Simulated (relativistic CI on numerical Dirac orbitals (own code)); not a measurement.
## Es¹⁵⁺: relativistic CI calculation

System: Es¹⁵⁺.
Method: non-relativistic limit (c times 1000) of the Dirac-Coulomb CI, KLI orbitals optimised for each configuration (relativistic CI on numerical Dirac orbitals, in-house).

**The input**
```
atom Es  Z=99  charge=15  electrons=84
nucleus A=252  rms_radius_fm=5.8505
hamiltonian dirac-coulomb  breit=off  qed=off  c_scale=1000
orbitals kli  potential=per-configuration
slater_scale 1
correlation none
mixing on
configurations
  [Xe] 4f14 5d10 5f4 6s2
  [Xe] 4f14 5d10 5f2 6s2 6p2
  [Xe] 4f14 5d10 5f3 6s2 6p
  [Xe] 4f14 5d10 5f4 6s 6p
  [Xe] 4f14 5d10 5f6
  [Xe] 4f14 5d10 5f2 6s2 6d2
  [Xe] 4f14 5d10 5f2 6s2 6p 7s
  [Xe] 4f14 5d10 5f3 6s2 7s
  [Xe] 4f14 5d10 5f2 6s2 6d 7s
  [Xe] 4f14 5d10 5f2 6s2 7s2
end
```

The program writes its results to a structured record and prints no log; tables and figures of this report are taken from that record.

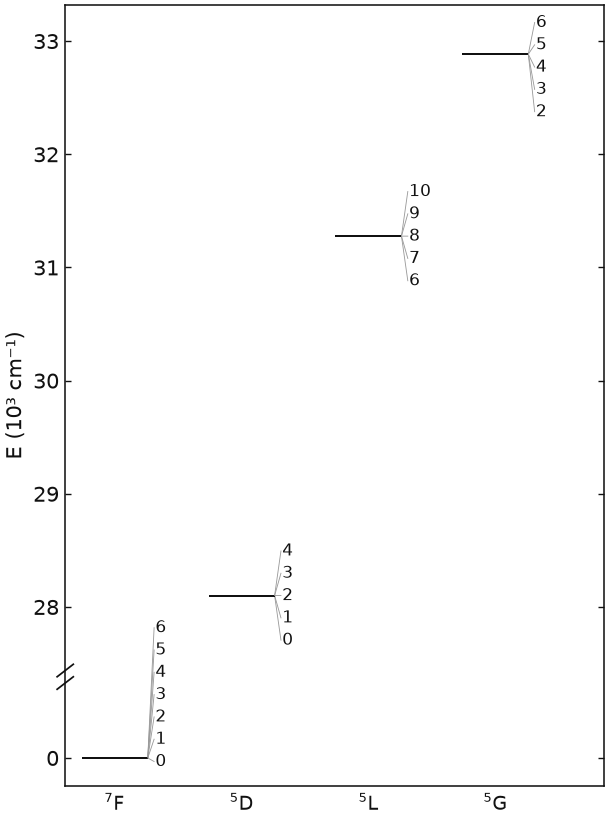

Figure 1. Level diagram of Es XVI (Es¹⁵⁺). The lowest level is 5f⁶ ⁷F₀. The first excited level, 5f⁶ ⁷F₁, lies at 0.000970 cm⁻¹. The ground term spreads over 0.0225 cm⁻¹ in the order J = 0, 1, 2, 3, 4, 5, 6, a normal multiplet. All levels drawn have even parity, so no electric dipole line joins them. The levels are close to LS coupling (mean leading weight 100 % in LS and 42 % in jj).

```
Configuration  Level  E (cm⁻¹)  LS purity (%)
          5f⁶    ⁷F₀         0            100
          5f⁶    ⁷F₁  0.000970            100
          5f⁶    ⁷F₂   0.00313            100
          5f⁶    ⁷F₃   0.00636            100
          5f⁶    ⁷F₄    0.0107            100
          5f⁶    ⁷F₅    0.0161            100
          5f⁶    ⁷F₆    0.0225            100
          5f⁶    ⁵D₀    28,100            100
          5f⁶    ⁵D₁    28,100            100
          5f⁶    ⁵D₂    28,100            100
          5f⁶    ⁵D₃    28,100            100
          5f⁶    ⁵D₄    28,100            100
          5f⁶    ⁵L₆    31,280            100
          5f⁶    ⁵L₇    31,280            100
          5f⁶    ⁵L₈    31,280            100
          5f⁶    ⁵L₉    31,280            100
          5f⁶   ⁵L₁₀    31,280            100
          5f⁶    ⁵G₂    32,880            100
```

**Results in brief**

| quantity | value |
| --- | --- |
| outcome | converged |
| lowest level | 5f⁶ ⁷F₀ |
| first excited level | 5f⁶ ⁷F₁, 0 cm⁻¹ |
| levels computed | 2941 |
| SCF iterations | 91 |
| hardware | 1 CPU thread, shared host |
| wall time | 2 s |

**Notes**

Relativity is left out, which matters for an atom this heavy. To bear in mind: only a limited list of configurations is included, so lower levels can be missing.
